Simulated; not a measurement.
# Single-point calculation of CaSi

- system: CaSi (P4/mmm, 2 atoms in the cell)
- method: DFT PBE, scalar-relativistic, plane waves, PAW, no spin polarisation

The structure was made by a generator, so it may or may not be a known phase. Figures and captions count atoms from 1; the log counts them from 0 in places.

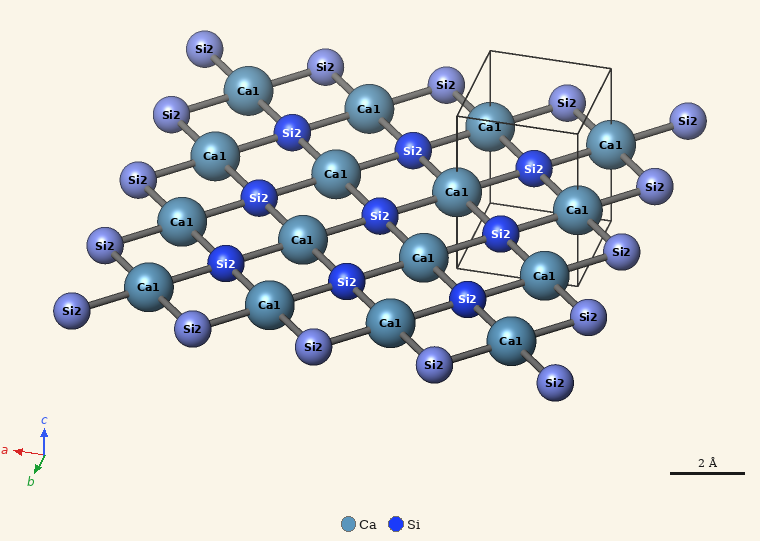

*The structure as given in the input (ball-and-stick view of the cell of the calculation, repeated 3 × 3 × 1, seen at an oblique angle; neighbours outside the cell are drawn fainter; atoms are numbered from 1 in the order of the input). An atom can appear more than once, as a periodic image.*

Near neighbours in the periodic cell (some may lie outside the picture): Ca has 4 Si at 2.41 Å; Si has 4 Ca at 2.41 Å.

Summary:

```json
{"quantity": "outcome", "value": "converged"}
{"quantity": "space group (tolerance 0.01 Å)", "value": "P4/mmm (123)"}
{"quantity": "electrons treated", "value": "14"}
{"quantity": "free energy", "value": "−2448.5782 eV"}
{"quantity": "Fermi energy", "value": "4.530 eV"}
{"quantity": "gap on the k-point mesh", "value": "none (metallic)"}
{"quantity": "pressure", "value": "27.20 GPa"}
{"quantity": "largest force (length of the vector)", "value": "under 0.001 eV/Å"}
{"quantity": "hardware", "value": "1 thread of Intel Xeon (Granite Rapids), 192 GiB of memory available, shared host"}
{"quantity": "wall time", "value": "0.8 s"}
{"quantity": "peak memory", "value": "0.36 GiB"}
```

The input:
```yaml
crystal:
  lattice:
    - [3.40638313, 0.0, 0.0]
    - [0.0, 3.40638313, 0.0]
    - [0.0, 0.0, 4.92524735]
  atoms:
    - { symbol: Ca, position: [0.0, 0.0, 0.5] }
    - { symbol: Si, position: [0.5, 0.5, 0.5] }
basis:
  ecutwfc: 420
kpoints:
  mp_grid: { grid: [6, 6, 4] }
hamiltonian:
  xc: pbe
scf:
  occupations: { method: gaussian, width: 0.1 }
  lower_state_search: "off"
output:
  forces: true
  stress: true
  eigenvalues: true
```

Run as:
```bash
dft run input.yaml --threads 1 --pin off --max-ram 2560MiB --backend cpu --events-out ev --progress --plain --runs-dir out
```

The program's output:
```
Engine: dft, x86_64-unknown-linux-gnu
Pseudopotentials: kind: paw
Pseudopotential: Ca, paw, valence charge 10, recommended cutoff 420 eV (normal), Ca.paw
Pseudopotential: Si, paw, valence charge 4, recommended cutoff 420 eV (normal), Si.paw
Functional definition: PBE
  parameter kappa = 0.804
  parameter beta = 0.06672455060314922
  exchange = pbe_x(kappa = kappa, mu = beta*pi^2/3)
  correlation = pbe_c(beta = beta)
Crystal: 2 atoms, lattice volume = 57.150 Å³
Basis set: ecut = 420 eV, 1093 PW (Γ), exchange–correlation on 48×48×72 points (8 copies of the dense FFT grid, shifted against one another)
Bands: 11, of which v1, the nominal top of the filled ones, is band 7 counted from 1 (6 counted from 0)
Symmetry: 16 space group operations
Space group: P4/mmm (ITA 123), of the structure as read, at distance tolerance 3.9e-5 Å
k-points: 30 of 144
Non-local potential: Ca, projectors of the file, l = 0: 3, l = 1: 2, l = 2: 2
Non-local potential: Si, projectors of the file, l = 0: 2, l = 1: 2, l = 2: 2
PAW form: soft (Blöchl's): semilocal exchange-correlation on the pseudo side does not see the compensation charge
PAW one-centre angular grid: Ca, 110 points (default); XC on 64 Gauss nodes
PAW one-centre angular grid: Si, 110 points (default); XC on 64 Gauss nodes
Initial density: superposition of atomic densities (neutral atoms: chi_scale 0, normalization atom), corrected by the library's trained network
Initial wavefunctions: pseudopotential atomic-orbital guess
Functional: x = pbe(κ = 0.804, μ = 0.2195149727645171), c = pbe(β = 0.06672455060314922)
SCF iter   1: F=—  HF=-2448.594678 eV  |F-HF|=—  |Δ(HF+E_count)|=         —  Δρ=6.10e-3  dr2=5.47e-2  ethr=1.77e-3  ⟨swp⟩=7.2  Hψ=2659  notcnv=0
preconditioner: auto → LDOS  [metal: Δε(μ)=0.012 eV  Ē_g=5.976 eV  σ=0.100 eV  W_gap=0.07  n_scr=6 (ndim 8)  ℏωp=12.0 eV  f_vac=0.113  D(μ)=6.28/eV (n_scr^D=90)  β→1.0]
SCF iter   2: F=—  HF=-2448.576571 eV  |F-HF|=—  |Δ(HF+E_count)|=   1.81e-2  Δρ=3.07e-3  dr2=7.30e-3  ethr=3.91e-4  ⟨swp⟩=2.1  Hψ=681  notcnv=0
SCF iter   3: F=—  HF=-2448.578148 eV  |F-HF|=—  |Δ(HF+E_count)|=   1.58e-3  Δρ=1.55e-3  dr2=2.29e-3  ethr=5.21e-5  ⟨swp⟩=1.9  Hψ=374  notcnv=0
SCF iter   4: F=—  HF=-2448.578247 eV  |F-HF|=—  |Δ(HF+E_count)|=   9.90e-5  Δρ=8.42e-4  dr2=5.05e-4  ethr=1.64e-5  ⟨swp⟩=2.5  Hψ=455  notcnv=0
SCF iter   5: F=—  HF=-2448.578223 eV  |F-HF|=—  |Δ(HF+E_count)|=   2.42e-5  Δρ=4.74e-4  dr2=2.06e-4  ethr=3.61e-6  ⟨swp⟩=1.6  Hψ=397  notcnv=0
SCF iter   6: F=—  HF=-2448.578169 eV  |F-HF|=—  |Δ(HF+E_count)|=   5.36e-5  Δρ=2.09e-4  dr2=2.48e-5  ethr=1.47e-6  ⟨swp⟩=2.4  Hψ=472  notcnv=0
SCF iter   7: F=—  HF=-2448.578167 eV  |F-HF|=—  |Δ(HF+E_count)|=   2.20e-6  Δρ=8.88e-5  dr2=3.16e-6  ethr=1.77e-7  ⟨swp⟩=2.0  Hψ=417  notcnv=0
SCF iter   8: F=—  HF=-2448.578169 eV  |F-HF|=—  |Δ(HF+E_count)|=   1.72e-6  Δρ=3.09e-5  dr2=2.11e-7  ethr=2.26e-8  ⟨swp⟩=2.4  Hψ=528  notcnv=0
SCF iter   9: F=-2448.578170 eV  HF=-2448.578170 eV  |F-HF|=2.36e-8  |Δ(HF+E_count)|=   6.77e-7  Δρ=6.87e-6  dr2=1.82e-8  ethr=7.14e-10  ⟨swp⟩=5.7  Hψ=1691  notcnv=0
SCF 1 converged in 9 iterations: F = -2448.578170 eV  dr2 = 1.82e-8
  greatest PAW one-centre occupation: 0.996 electrons in one spin orbital (limit 2), on the Ca atom at site 0 (counted from 0), in its partial waves of l = 0
```

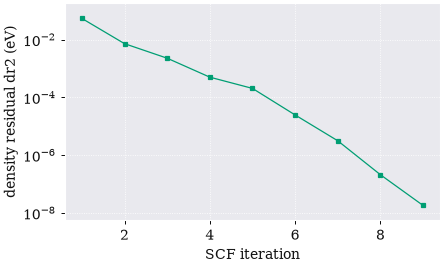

*Convergence of the self-consistent field: density residual dr2 against the SCF iteration.*

The residual falls at every step.

```
SCF converged after 9 iterations
Free energy (F): -2448.578170 eV
Harris-Foulkes:  -2448.578170 eV  (|F-HF|=2.36e-8)
Internal energy: -2448.542799 eV  (E = F + TS)
E sigma→0 (E₀):  -2448.560485 eV
Entropy (-TS):   -0.035370 eV (-17.685 meV/atom)
Fermi energy:    4.529959 eV
--- Per-component energies (eV) ---
  E_band       = -155.790366
  E_kinetic    = 330.169285
  E_local      = -1116.342042  (includes V_loc(G=0)·N_el)
  E_nonlocal   = 94.128653
  E_hartree    = 412.911749
  E_xc         = -195.627559
  E_vxc        = -222.051475  (∫ρ·V_xc dr)
  E_paw        = -1371.675977  (= ΣΔE_a)
  E_vpaw       = -67.518041  (= ΣTr[D̂ρ^β])
  E_aug_tail   = 0.000001  (compensation charges beyond the density's cutoff)
  E_ewald      = -602.106909
  E_smearing   = -0.035370  (= −TS)
  E_closure    = -0.000000  (closes the sum)
  Σ components = -2448.578170   (vs F -2448.578170, Δ=0.00e0)
--- Forces (eV/Å), atoms counted from 1 ---
  atom   1  Ca    -0.00000000     0.00000000     0.00000000
  atom   2  Si    -0.00000000     0.00000000     0.00000000
  max |Σ_I F_I| component: 7.40e-31 eV/Å
--- Stress (GPa, compression-positive) ---
       41.047179       0.000000       0.000000
        0.000000      41.047179       0.000000
        0.000000       0.000000      -0.486204
  P = ⅓ Tr σ = 27.2027 GPa (272.027 kbar)
--- Band table (eV; the first three rows and the last of 30) ---
  k-point 0: bands = ["-34.8577", "-16.0322", "-16.0322", "-15.9464", "-3.5217", "4.3090", "4.9569", "5.6716", "7.9942", "7.9942", "8.6300"]
  k-point 1: bands = ["-34.8576", "-16.0321", "-16.0321", "-15.9498", "-3.4589", "3.3698", "4.9740", "7.1265", "8.0296", "8.0296", "8.6320"]
  k-point 2: bands = ["-34.8575", "-16.0319", "-16.0319", "-15.9531", "-3.3931", "2.8440", "4.9913", "8.0686", "8.0686", "8.5883", "8.6341"]
  k-point 29: bands = ["-34.7774", "-16.4260", "-16.4260", "-15.8586", "-1.8093", "4.6593", "4.6593", "5.8204", "6.4977", "6.4977", "10.1803"]
```
